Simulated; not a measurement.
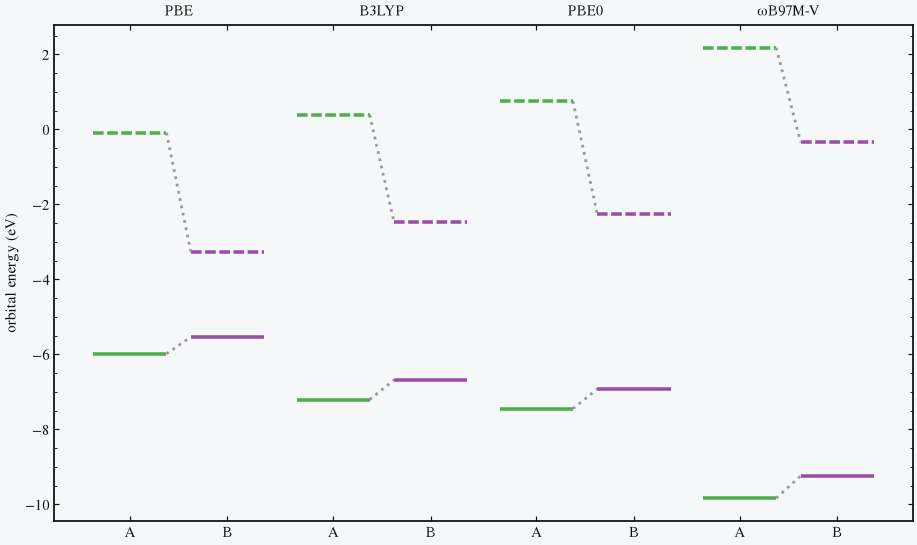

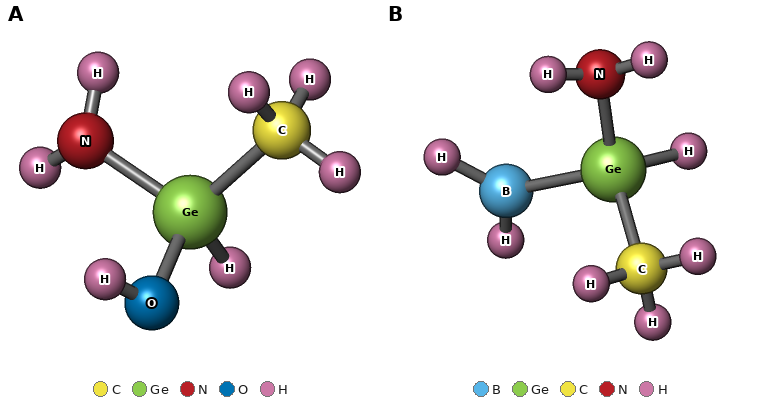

One change: A, CH₇GeNO (SMILES [CH3][Ge@H]([NH2])[OH]), becomes B, CH₈BGeN (SMILES [BH2][Ge@H]([CH3])[NH2]). OH on Ge is replaced by BH₂. HOMO (solid) and LUMO (dashed) computed in def2-TZVPP at PBE0-D4/def2-TZVP geometries, both minima by their frequencies, gas phase. Empty levels above zero depend strongly on the basis.

**What does the change do to HOMO and LUMO?**

PBE: the HOMO rises by 0.45 eV, the LUMO falls by 3.18 eV, and the separation goes from 5.90 to 2.27 eV. B3LYP: the HOMO rises by 0.52 eV, the LUMO falls by 2.87 eV, and the separation goes from 7.59 to 4.20 eV. PBE0: the HOMO rises by 0.53 eV, the LUMO falls by 3.02 eV, and the separation goes from 8.20 to 4.66 eV. ωB97M-V: the HOMO rises by 0.59 eV, the LUMO falls by 2.51 eV, and the separation goes from 12.01 to 8.90 eV.

**Do the functionals agree on the effect?**

They agree on the direction for both levels; the HOMO shift lies between 0.45 and 0.59 eV and the LUMO shift between −3.18 and −2.51 eV, while the separations themselves differ by up to 6.6 eV between functionals.
